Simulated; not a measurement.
Input file:

```
crystal:
  periodic: [false, false, false]
  atoms:
    - {symbol: C, position_ang: [-1.180590, 0.413916, -0.511193]}
    - {symbol: N, position_ang: [-0.070426, 0.043974, 0.331923]}
    - {symbol: C, position_ang: [0.342007, -1.318349, 0.099237]}
    - {symbol: Cd, position_ang: [1.328385, 1.419942, 0.747513]}
    - {symbol: Cl, position_ang: [2.835624, 2.983407, 1.424669]}
    - {symbol: H, position_ang: [-0.965777, 0.350460, -1.591556]}
    - {symbol: H, position_ang: [-1.519468, 1.431006, -0.297332]}
    - {symbol: H, position_ang: [-2.031902, -0.256527, -0.318537]}
    - {symbol: H, position_ang: [0.675852, -1.517232, -0.933403]}
    - {symbol: H, position_ang: [-0.500093, -1.999272, 0.295588]}
    - {symbol: H, position_ang: [1.151989, -1.608325, 0.773690]}
basis:
  gaussian: {orbitals: def2-TZVPP}
hamiltonian: {xc: pbe0, dispersion: d4}
output: {orbitals: {seedname: orbitals}}
```

Command:

```sh
dft run in.yaml --threads 4 --pin off --events-out ev --progress --plain --max-ram 11315MiB
```

Geometry: PBE0-D4/def2-TZVP; core potentials replace the inner electrons of Cd.

Level of theory: RKS PBE0-D4/def2-TZVPP.

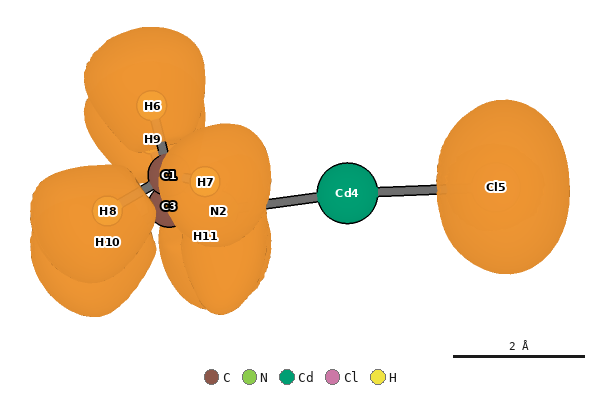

C2H6CdClN. Isosurface of the ELF at 0.75 (orange), seen from one side. Only the valence region is drawn (cores and ρ < 0.01 e/Å³ removed).

### Where are the electrons localised?

At this value the surface marks out six regions around hydrogen nuclei, one region on N in which the atom's valence shell and bonds are merged and one region wrapped around Cl (its valence shell).

Values along some short contacts:
C–N (1.44 Å): the ELF peaks at about 0.90 between the atoms; localised, covalent bonding. Cd–N (2.01 Å): the ELF peaks at about 0.85 in the valence shell of N, 0.6 Å from its nucleus, and is about 0.25 at the midpoint.

Timing: the PBE0-D4/def2-TZVPP single point behind this (11 atoms in its input) took 3.6 s of wall time on 4 threads of Arm Neoverse V2. The host was shared with other jobs. The program was a development build.
